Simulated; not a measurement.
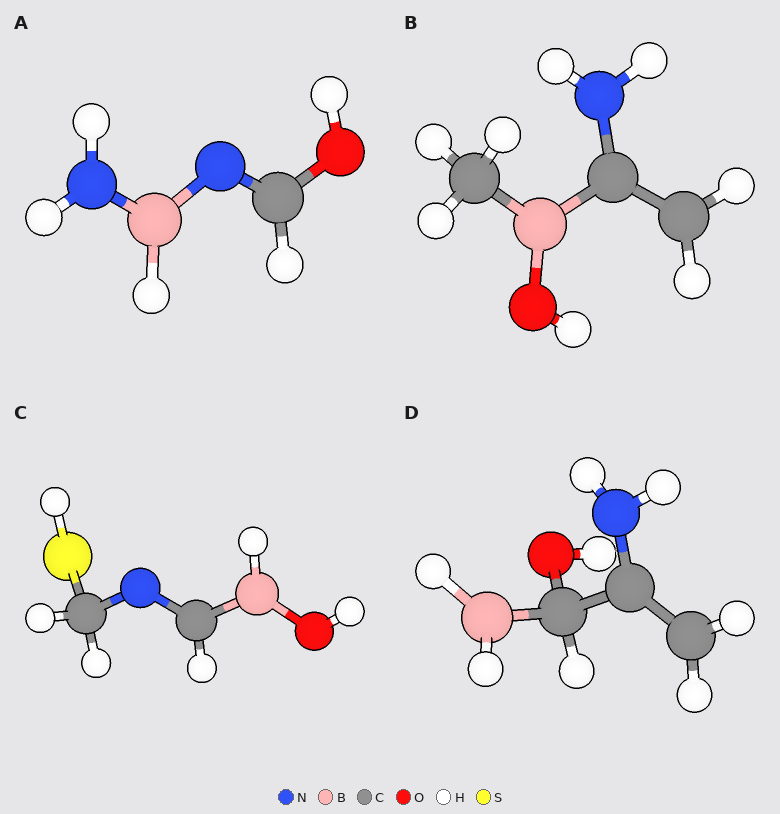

Source: calculation with the program.

**Which panel belongs to which SMILES?**
(1) C=C(N)B(C)O
(2) OB/C=N/CS
(3) B[C@@H](O)C(=C)N
(4) NB/N=C/O

A is (4), B is (1), C is (2), D is (3).

Run times: 4 timed runs behind this (inputs of 10 to 14 atoms) took 30 to 48 s of wall time each, on 2 to 4 threads of Arm Neoverse V1 or Arm Neoverse V2. The hosts were shared, so the times are rough. The program was a development build.
